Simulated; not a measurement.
**YNb: from a guess to a relaxed structure**

The task: take a trial cell of YNb to zero force and stress.

Method: DFT PBE, scalar-relativistic, plane waves, PAW.

**1. The structure to begin with**

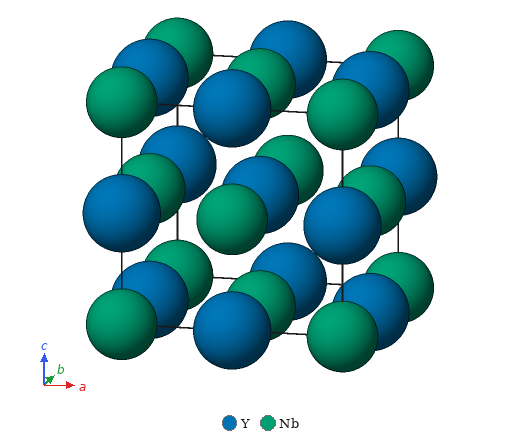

The starting structure, seen slightly off an axis (yttrium blue, niobium teal). Atoms on the faces are drawn again on the opposite ones. The cell drawn here is the conventional one.

Coordinates:

```
Y Nb
1.0
     0.00000    2.67359    2.67359
     2.67359    0.00000    2.67359
     2.67359    2.67359    0.00000
Y Nb
1 1
Direct
  0.50000 0.50000 0.50000
  0.00000 0.00000 0.00000
```

Recipe of the guess: species swapped into a database cell of NiO (Fm-3m, No. 225), with Nb on the Ni sites and Y on the O sites. Lengths come from tabulated atomic sizes and are only a guess.

**2. Probe: one point on a coarse mesh**

Input file input.yaml:

```yaml
crystal:
  lattice:
    - [0.0, 2.67358549, 2.67358549]
    - [2.67358549, 0.0, 2.67358549]
    - [2.67358549, 2.67358549, 0.0]
  atoms:
    - { symbol: "Y", position: [0.5, 0.5, 0.5] }
    - { symbol: Nb, position: [0.0, 0.0, 0.0] }
basis:
  ecutwfc: 420
kpoints:
  mp_grid: { grid: [6, 6, 6] }
hamiltonian:
  xc: pbe
scf:
  occupations: { method: gaussian, width: 0.1 }
  lower_state_search: "off"
output:
  forces: true
  stress: true
  eigenvalues: true
```

Started as:

```bash
dft run input.yaml --threads 1 --pin off --max-ram 2048MiB --backend cpu --events-out ev --progress --plain --runs-dir out
```

Output (excerpt; [...] marks lines left out):

```text
[...]
SCF converged after 6 iterations
Free energy (F): -8397.337437 eV
[...]
E sigma→0 (E₀):  -8397.327966 eV
Entropy (-TS):   -0.018941 eV (-9.471 meV/atom)
Fermi energy:    16.782714 eV
[...]
--- Forces (eV/Å), atoms counted from 1 ---
  atom   1  Y      0.00000000    -0.00000000    -0.00000000
  atom   2  Nb    -0.00000000    -0.00000000     0.00000000
[...]
--- Stress (GPa, compression-positive) ---
       27.695514       0.000000       0.000000
       -0.000000      27.695514      -0.000000
        0.000000      -0.000000      27.695514
  P = ⅓ Tr σ = 27.6955 GPa (276.955 kbar)
--- Band table (eV; the first three rows and the last of 16) ---
  k-point 0: bands = ["-37.5858", "-24.3510", "-13.8146", "-13.8146", "-13.8146", "-4.3892", "-4.3892", "-4.3892", "11.7891", "14.4012", "14.4012", "14.4012", "14.4213", "14.4213", "23.3305", "24.3445"]
[...]
```

Wall time 1.4 s (1 thread of Arm Neoverse N1, shared host); peak memory 0.28 GiB.

From the probe: pressure 27.7 GPa, largest force 0.00 eV/Å, gap on this mesh none (metal). A cheap, loose relaxation comes first.

**3. A loose first relaxation**

input.yaml, as its differences from that of step 2:

```diff
@@ -21 +21,6 @@
   eigenvalues: true
+relax:
+  adjacent_minimum: "off"
+  f_tol: 0.04
+  max_steps: 70
+  cell: { stress_tol: 0.4 }
```

Started as:

```bash
dft run input.yaml --threads 1 --pin off --max-ram 2048MiB --backend cpu --events-out ev --progress --plain --runs-dir out
```

Output:

```text
Warning: RAYON_NUM_THREADS=1 ignored (pool sized by the plan → 1); use --threads N
Engine: dft, aarch64-unknown-linux-gnu
Pseudopotentials: kind: paw
Pseudopotential: Y, paw, valence charge 11, recommended cutoff 420 eV (normal), Y.paw
Pseudopotential: Nb, paw, valence charge 13, recommended cutoff 420 eV (normal), Nb.paw
Functional definition: PBE
  parameter kappa = 0.804
  parameter beta = 0.06672455060314922
  exchange = pbe_x(kappa = kappa, mu = beta*pi^2/3)
  correlation = pbe_c(beta = beta)
Crystal: 2 atoms, lattice volume = 38.222 Å³
Basis set: ecut = 420 eV, 725 PW (Γ), exchange–correlation on 54×54×54 points (8 copies of the dense FFT grid, shifted against one another)
Bands: 16, of which v1, the nominal top of the filled ones, is band 12 counted from 1 (11 counted from 0)
Symmetry: 48 space group operations
Space group: Fm-3m (ITA 225), of the structure as read, at distance tolerance 3.4e-5 Å
k-points: 16 of 216
Non-local potential: Y, projectors of the file, l = 0: 3, l = 1: 2, l = 2: 2, l = 3: 1
Non-local potential: Nb, projectors of the file, l = 0: 3, l = 1: 2, l = 2: 2, l = 3: 1
PAW form: soft (Blöchl's): semilocal exchange-correlation on the pseudo side does not see the compensation charge
PAW one-centre angular grid: Y, 590 points (default); XC on 64 Gauss nodes
PAW one-centre angular grid: Nb, 590 points (default); XC on 64 Gauss nodes
Initial density: superposition of atomic densities (neutral atoms: chi_scale 0, normalization atom), corrected by the library's trained network
Initial wavefunctions: pseudopotential atomic-orbital guess
Functional: x = pbe(κ = 0.804, μ = 0.2195149727645171), c = pbe(β = 0.06672455060314922)
SCF iter   1: F=—  HF=-8397.347635 eV  |F-HF|=—  |Δ(HF+E_count)|=         —  Δρ=7.80e-3  dr2=3.97e-2  ethr=1.77e-3  ⟨swp⟩=5.1  Hψ=1179  notcnv=0
preconditioner: auto → Kerker (q_TF=auto, 2.525 Å⁻¹)  [metal: Δε(μ)=0.063 eV  Ē_g=12.396 eV  σ=0.100 eV  W_gap=0.32  n_scr=14 (ndim 8)  ℏωp=22.5 eV  f_vac=0.000  D(μ)=3.73/eV (n_scr^D=58)]
SCF iter   2: F=—  HF=-8397.338337 eV  |F-HF|=—  |Δ(HF+E_count)|=   9.30e-3  Δρ=2.75e-3  dr2=3.42e-3  ethr=1.65e-4  ⟨swp⟩=1.0  Hψ=384  notcnv=0
SCF iter   3: F=—  HF=-8397.337530 eV  |F-HF|=—  |Δ(HF+E_count)|=   8.07e-4  Δρ=1.03e-3  dr2=3.52e-4  ethr=1.42e-5  ⟨swp⟩=2.0  Hψ=310  notcnv=0
SCF iter   4: F=—  HF=-8397.337439 eV  |F-HF|=—  |Δ(HF+E_count)|=   9.08e-5  Δρ=1.64e-4  dr2=1.14e-5  ethr=1.47e-6  ⟨swp⟩=2.3  Hψ=376  notcnv=0
SCF iter   5: F=—  HF=-8397.337437 eV  |F-HF|=—  |Δ(HF+E_count)|=   2.38e-6  Δρ=3.77e-5  dr2=4.22e-7  ethr=4.73e-8  ⟨swp⟩=2.3  Hψ=345  notcnv=0
SCF iter   6: F=-8397.337437 eV  HF=-8397.337437 eV  |F-HF|=5.40e-9  |Δ(HF+E_count)|=   4.83e-9  Δρ=9.34e-6  dr2=2.35e-8  ethr=4.17e-10  ⟨swp⟩=5.0  Hψ=1072  notcnv=0
SCF 1 converged in 6 iterations: F = -8397.337437 eV  dr2 = 2.35e-8
relax step   1: F+E_penalty+E_count = -8397.33743674 eV  Δ(F+E_penalty+E_count) = +0.000e0 eV  max|allowed force component| = 1.502e-29 eV/Å  Δτ_max = 0.0000 Å  P = +27.696 GPa  Ω = 38.222 Å³  (6 SCF iters, dr2 threshold 1.00e-7 eV, accepted)
Crystal: 2 atoms, lattice volume = 44.089 Å³
Basis set: ecut = 420 eV, 869 PW (Γ), exchange–correlation on 54×54×54 points (8 copies of the dense FFT grid, shifted against one another)
Initial density: handed on by an earlier stage of this run
Initial wavefunctions: those handed on with the density
iter 1 solved again at ethr=1.91e-4 eV; its pass at ethr=3.10e-3 eV (dr2=4.57e-2 eV) is discarded
SCF iter   1: F=—  HF=-8398.013243 eV  |F-HF|=—  |Δ(HF+E_count)|=         —  Δρ=8.12e-3  dr2=4.65e-2  ethr=1.91e-4  ⟨swp⟩=1.0  Hψ=1541  notcnv=0
preconditioner: auto → Kerker (q_TF=auto, 2.465 Å⁻¹)  [metal: Δε(μ)=0.060 eV  Ē_g=3.373 eV  σ=0.100 eV  W_gap=0.32  n_scr=14 (ndim 8)  ℏωp=15.8 eV  f_vac=0.000  D(μ)=5.77/eV (n_scr^D=64)]
SCF iter   2: F=—  HF=-8398.004609 eV  |F-HF|=—  |Δ(HF+E_count)|=   8.63e-3  Δρ=3.33e-3  dr2=4.03e-3  ethr=1.91e-4  ⟨swp⟩=2.0  Hψ=319  notcnv=0
SCF iter   3: F=—  HF=-8398.004441 eV  |F-HF|=—  |Δ(HF+E_count)|=   1.68e-4  Δρ=1.38e-3  dr2=5.74e-4  ethr=1.68e-5  ⟨swp⟩=1.9  Hψ=294  notcnv=0
SCF iter   4: F=—  HF=-8398.004470 eV  |F-HF|=—  |Δ(HF+E_count)|=   2.90e-5  Δρ=2.04e-4  dr2=2.22e-5  ethr=2.39e-6  ⟨swp⟩=2.9  Hψ=400  notcnv=0
SCF iter   5: F=—  HF=-8398.004468 eV  |F-HF|=—  |Δ(HF+E_count)|=   1.46e-6  Δρ=3.50e-5  dr2=4.96e-7  ethr=9.27e-8  ⟨swp⟩=2.1  Hψ=363  notcnv=0
SCF iter   6: F=-8398.004468 eV  HF=-8398.004468 eV  |F-HF|=2.08e-9  |Δ(HF+E_count)|=   3.33e-8  Δρ=7.31e-6  dr2=1.83e-8  ethr=8.33e-10  ⟨swp⟩=5.1  Hψ=1073  notcnv=0
SCF 2 converged in 6 iterations: F = -8398.004468 eV  dr2 = 1.83e-8
relax step   2: F+E_penalty+E_count = -8398.00446813 eV  Δ(F+E_penalty+E_count) = -6.670e-1 eV  max|allowed force component| = 2.682e-29 eV/Å  Δτ_max = 0.0000 Å  P = +11.068 GPa  Ω = 44.089 Å³  energy of the carried Pulay correction = -5.170e-4 eV  (6 SCF iters, dr2 threshold 2.00e-7 eV, accepted)
Crystal: 2 atoms, lattice volume = 49.088 Å³
Basis set: ecut = 420 eV, 941 PW (Γ), exchange–correlation on 54×54×54 points (8 copies of the dense FFT grid, shifted against one another)
iter 1 solved again at ethr=9.52e-5 eV; its pass at ethr=3.10e-3 eV (dr2=2.28e-2 eV) is discarded
SCF iter   1: F=—  HF=-8398.236196 eV  |F-HF|=—  |Δ(HF+E_count)|=         —  Δρ=6.30e-3  dr2=2.32e-2  ethr=9.52e-5  ⟨swp⟩=1.0  Hψ=1524  notcnv=0
preconditioner: auto → none  [insulator: Δε(μ)=0.110 eV  Ē_g=3.024 eV  σ=0.100 eV  W_gap=0.53  n_scr=14 (ndim 8)  ℏωp=15.0 eV  f_vac=0.000  D(μ)=5.23/eV (n_scr^D=64)  ε∞_Penn≈25.6]
SCF iter   2: F=—  HF=-8398.232635 eV  |F-HF|=—  |Δ(HF+E_count)|=   3.56e-3  Δρ=2.60e-3  dr2=2.41e-3  ethr=9.52e-5  ⟨swp⟩=2.0  Hψ=308  notcnv=0
SCF iter   3: F=—  HF=-8398.232398 eV  |F-HF|=—  |Δ(HF+E_count)|=   2.37e-4  Δρ=5.19e-4  dr2=7.72e-5  ethr=1.00e-5  ⟨swp⟩=2.0  Hψ=306  notcnv=0
SCF iter   4: F=—  HF=-8398.232404 eV  |F-HF|=—  |Δ(HF+E_count)|=   5.97e-6  Δρ=5.71e-5  dr2=4.95e-7  ethr=3.22e-7  ⟨swp⟩=2.0  Hψ=314  notcnv=0
iter 5 did not close the SCF: its close was put off for the readings that it lacked (scf_convergence_deferred on its scf_iter line)
SCF iter   5: F=-8398.232405 eV  HF=-8398.232405 eV  |F-HF|=1.46e-10  |Δ(HF+E_count)|=   4.69e-7  Δρ=5.99e-6  dr2=8.49e-9  ethr=2.06e-9  ⟨swp⟩=2.2  Hψ=430  notcnv=0
SCF iter   6: F=-8398.232405 eV  HF=-8398.232405 eV  |F-HF|=1.22e-10  |Δ(HF+E_count)|=   3.27e-9  Δρ=1.42e-6  dr2=3.85e-10  ethr=3.54e-11  ⟨swp⟩=1.0  Hψ=777  notcnv=0
SCF 3 converged in 6 iterations: F = -8398.232405 eV  dr2 = 3.85e-10
relax step   3: F+E_penalty+E_count = -8398.23240456 eV  Δ(F+E_penalty+E_count) = -2.279e-1 eV  max|allowed force component| = 7.231e-30 eV/Å  Δτ_max = 0.0000 Å  P = +3.825 GPa  Ω = 49.088 Å³  energy of the carried Pulay correction = -9.031e-4 eV  (6 SCF iters, dr2 threshold 2.00e-7 eV, accepted)
Crystal: 2 atoms, lattice volume = 52.211 Å³
Basis set: ecut = 420 eV, 965 PW (Γ), exchange–correlation on 54×54×54 points (8 copies of the dense FFT grid, shifted against one another)
iter 1 solved again at ethr=6.89e-5 eV; its pass at ethr=3.10e-3 eV (dr2=1.65e-2 eV) is discarded
SCF iter   1: F=—  HF=-8398.271441 eV  |F-HF|=—  |Δ(HF+E_count)|=         —  Δρ=4.06e-3  dr2=1.75e-2  ethr=6.89e-5  ⟨swp⟩=1.0  Hψ=1511  notcnv=0
preconditioner: auto → Kerker (q_TF=auto, 2.397 Å⁻¹)  [metal: Δε(μ)=0.058 eV  Ē_g=2.858 eV  σ=0.100 eV  W_gap=0.31  n_scr=14 (ndim 8)  ℏωp=14.5 eV  f_vac=0.000  D(μ)=4.57/eV (n_scr^D=58)]
SCF iter   2: F=—  HF=-8398.268124 eV  |F-HF|=—  |Δ(HF+E_count)|=   3.32e-3  Δρ=1.43e-3  dr2=1.12e-3  ethr=6.89e-5  ⟨swp⟩=2.0  Hψ=311  notcnv=0
SCF iter   3: F=—  HF=-8398.267999 eV  |F-HF|=—  |Δ(HF+E_count)|=   1.25e-4  Δρ=6.45e-4  dr2=1.66e-4  ethr=4.65e-6  ⟨swp⟩=1.9  Hψ=306  notcnv=0
SCF iter   4: F=—  HF=-8398.267980 eV  |F-HF|=—  |Δ(HF+E_count)|=   1.89e-5  Δρ=8.97e-5  dr2=4.78e-6  ethr=6.94e-7  ⟨swp⟩=2.1  Hψ=456  notcnv=0
SCF iter   5: F=-8398.267981 eV  HF=-8398.267981 eV  |F-HF|=6.63e-8  |Δ(HF+E_count)|=   6.05e-7  Δρ=1.59e-5  dr2=1.47e-7  ethr=8.33e-10  ⟨swp⟩=3.7  Hψ=1198  notcnv=0
SCF 4 converged in 5 iterations: F = -8398.267981 eV  dr2 = 1.47e-7
relax step   4: F+E_penalty+E_count = -8398.26798098 eV  Δ(F+E_penalty+E_count) = -3.558e-2 eV  max|allowed force component| = 4.273e-29 eV/Å  Δτ_max = 0.0000 Å  P = -0.023 GPa  Ω = 52.211 Å³  energy of the carried Pulay correction = -1.123e-3 eV  (5 SCF iters, dr2 threshold 2.00e-7 eV, accepted)
Basis set: ecut = 420 eV, 965 PW (Γ), exchange–correlation on 60×60×60 points (8 copies of the dense FFT grid, shifted against one another)
Initial wavefunctions: pseudopotential atomic-orbital guess (no wavefunctions were taken with the density)
iter 1 solved again at ethr=2.54e-8 eV; its pass at ethr=3.10e-3 eV (dr2=6.08e-6 eV) is discarded
SCF iter   1: F=—  HF=-8398.271122 eV  |F-HF|=—  |Δ(HF+E_count)|=         —  Δρ=2.86e-4  dr2=5.46e-6  ethr=2.54e-8  ⟨swp⟩=3.1  Hψ=1918  notcnv=0
preconditioner: auto → Kerker (q_TF=auto, 2.397 Å⁻¹)  [metal: Δε(μ)=0.063 eV  Ē_g=2.862 eV  σ=0.100 eV  W_gap=0.33  n_scr=14 (ndim 8)  ℏωp=14.5 eV  f_vac=0.000  D(μ)=4.53/eV (n_scr^D=58)]
SCF iter   2: F=—  HF=-8398.271142 eV  |F-HF|=—  |Δ(HF+E_count)|=   2.08e-5  Δρ=1.51e-4  dr2=1.44e-6  ethr=2.27e-8  ⟨swp⟩=2.0  Hψ=454  notcnv=0
SCF iter   3: F=—  HF=-8398.271151 eV  |F-HF|=—  |Δ(HF+E_count)|=   8.96e-6  Δρ=9.65e-6  dr2=3.26e-8  ethr=5.99e-9  ⟨swp⟩=2.0  Hψ=454  notcnv=0
SCF iter   4: F=—  HF=-8398.271151 eV  |F-HF|=—  |Δ(HF+E_count)|=   2.33e-8  Δρ=3.09e-6  dr2=2.55e-9  ethr=1.36e-10  ⟨swp⟩=2.2  Hψ=347  notcnv=0
SCF iter   5: F=-8398.271151 eV  HF=-8398.271151 eV  |F-HF|=1.82e-11  |Δ(HF+E_count)|=   2.09e-9  Δρ=4.10e-7  dr2=9.81e-11  ethr=5.33e-12  ⟨swp⟩=4.1  Hψ=812  notcnv=0
SCF 5 converged in 5 iterations: F = -8398.271151 eV  dr2 = 9.81e-11
relax step   5: F+E_penalty+E_count = -8398.27115144 eV  Δ(F+E_penalty+E_count) = -3.170e-3 eV  max|allowed force component| = 1.157e-29 eV/Å  Δτ_max = 0.0000 Å  P = +0.102 GPa  Ω = 52.211 Å³  stress off target by 1.02e-1 GPa  SCF on the basis re-selected at this cell (its energy is not comparable with the rows above)  (5 SCF iters)
basis re-selected at this cell: Δ(F+E_penalty+E_count) = -3.170e-3 eV, ΔP = +0.125 GPa vs the last step (what re-selecting the basis moved, of the pressure what is left beyond the Pulay correction that the steps carried, after the strain that the cell walked since its last selection, with what the two solves' SCF thresholds leave and, on support functions, any second-order correction that the steps lacked; it is no measure of the basis error at this ecutwfc). The dense FFT grid was sized anew with the basis: this SCF ran on 30×30×30 points, the steps before it on 27×27×27, so part of this shift can come from that change (see relax.cell in the input reference). This SCF's stress stands 1.02e-1 GPa from its target on what of the cell is left free (relax.cell.stress_tol is 4.00e-1 GPa) and its largest allowed force component is 1.16e-29 eV/Å (relax.f_tol is 4.00e-2 eV/Å): within both
SCF converged after 5 iterations
Free energy (F): -8398.271151 eV
Harris-Foulkes:  -8398.271151 eV  (|F-HF|=1.82e-11)
Internal energy: -8398.248526 eV  (E = F + TS)
E sigma→0 (E₀):  -8398.259839 eV
Entropy (-TS):   -0.022626 eV (-11.313 meV/atom)
Fermi energy:    11.630017 eV
--- Per-component energies (eV) ---
  E_band       = -237.913656
  E_kinetic    = 700.361324
  E_local      = -1527.802564  (includes V_loc(G=0)·N_el)
  E_nonlocal   = 174.393467
  E_hartree    = 493.638719
  E_xc         = -347.185064
  E_vxc        = -409.845448  (∫ρ·V_xc dr)
  E_paw        = -5899.936468  (= ΣΔE_a)
  E_vpaw       = -162.297737  (= ΣTr[D̂ρ^β])
  E_aug_tail   = 0.000011  (compensation charges beyond the density's cutoff)
  E_ewald      = -1991.717951
  E_smearing   = -0.022626  (= −TS)
  E_closure    = 0.000000  (closes the sum)
  Σ components = -8398.271151   (vs F -8398.271151, Δ=0.00e0)
--- Forces (eV/Å), atoms counted from 1 ---
  atom   1  Y      0.00000000    -0.00000000     0.00000000
  atom   2  Nb    -0.00000000     0.00000000    -0.00000000
  max |Σ_I F_I| component: 1.05e-29 eV/Å
--- Stress (GPa, compression-positive) ---
        0.101856       0.000000       0.000000
        0.000000       0.101856       0.000000
        0.000000       0.000000       0.101856
  P = ⅓ Tr σ = 0.1019 GPa (1.019 kbar)
--- Band table (eV; the first three rows and the last of 16) ---
  k-point 0: bands = ["-42.9910", "-29.9676", "-19.1034", "-19.1034", "-19.1034", "-10.0024", "-10.0024", "-10.0024", "6.9393", "10.2172", "10.2172", "10.3571", "10.3571", "10.3571", "17.2678", "17.2678"]
  k-point 1: bands = ["-42.9903", "-29.9674", "-19.1063", "-19.1034", "-19.1034", "-10.0445", "-10.0184", "-10.0184", "7.4411", "10.2991", "10.5224", "10.5224", "10.6698", "10.6698", "16.3819", "16.7344"]
  k-point 2: bands = ["-42.9890", "-29.9671", "-19.1121", "-19.1034", "-19.1034", "-10.1271", "-10.0503", "-10.0503", "8.7447", "10.2729", "11.2948", "11.2948", "11.5764", "11.5764", "14.7661", "14.9869"]
  k-point 15: bands = ["-42.9877", "-29.9610", "-19.1436", "-19.1300", "-19.1101", "-10.0782", "-10.0781", "-10.0511", "9.5608", "10.4103", "10.9680", "11.1431", "11.6389", "13.1541", "14.1776", "14.5392"]
--- Relaxed structure (4 steps of the walk, 4 accepted, 1 SCFs on fresh bases) ---
  F+E_penalty+E_count = -8398.27115144 eV   max|allowed force component| = 1.157e-29 eV/Å   (the final SCF, on the basis selected at the relaxed cell)
  cell:  # Å, volume = 52.2113 Å³
    - [4.550007994999733e-34, 2.9665041242500596, 2.9665041242500596]
    - [2.9665041242500596, 1.0173228724428102e-32, 2.9665041242500596]
    - [2.9665041242500596, 2.9665041242500596, 2.9437715768174134e-33]
  atoms:
    - { symbol: Y, position: [0.49999999999999994, 0.49999999999999994, 0.49999999999999994] }
    - { symbol: Nb, position: [-1.200591210815191e-35, 1.6508129148692388e-35, 1.9509607175709252e-35] }
```

Run time: 7.4 s. Hardware: 1 thread of Arm Neoverse N1, shared host; peak memory 0.31 GiB.

The steps of the relaxation:

| step | E - E(step 1) (eV/cell) | largest force component (eV/Å) | pressure (GPa) | volume (Å³) |
| --- | --- | --- | --- | --- |
| 1 | 0.0000 | 0.0000 | 27.70 | 38.22 |
| 2 | -0.6670 | 0.0000 | 11.07 | 44.09 |
| 3 | -0.8950 | 0.0000 | 3.83 | 49.09 |
| 4 | -0.9305 | 0.0000 | -0.02 | 52.21 |
| 5 | -0.9337 | 0.0000 | 0.10 | 52.21 |

Step 1 is the start. Step 5 repeats the geometry before it on a plane-wave basis chosen anew for that cell, so its energy need not be comparable with the rows above.

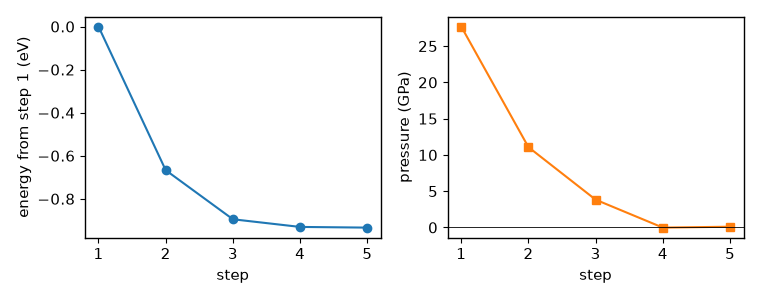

Energy and pressure along the relaxation.

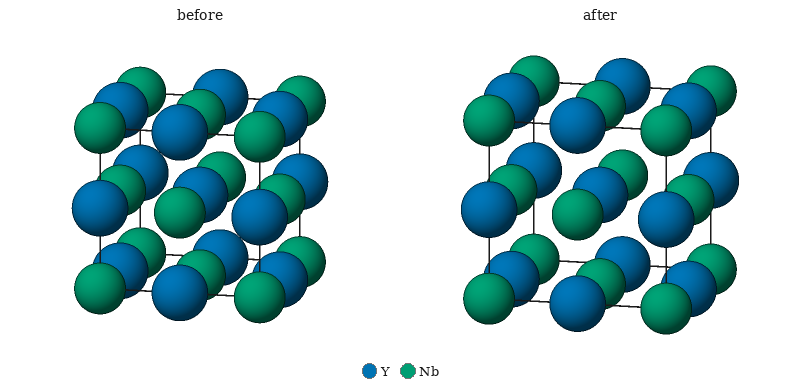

The structure before (left) and after (right) the relaxation, drawn at the same scale.

Lengths and angles in the start's conventional setting:

|  | before | after | change |
| --- | --- | --- | --- |
| a (Å) | 5.347 | 5.933 | +11.0 % |
| b (Å) | 5.347 | 5.933 | +11.0 % |
| c (Å) | 5.347 | 5.933 | +11.0 % |
| volume (Å³/atom) | 19.11 | 26.11 | +36.6 % |
| shortest distance (Å) | 2.674 | 2.967 | +11.0 % |
| space group (0.01 Å) | Fm-3m | Fm-3m | same |

Forces and stress were held to the start's 48 operations: a distortion of lower symmetry was not tested.

(Continued in part 2 of 2.)
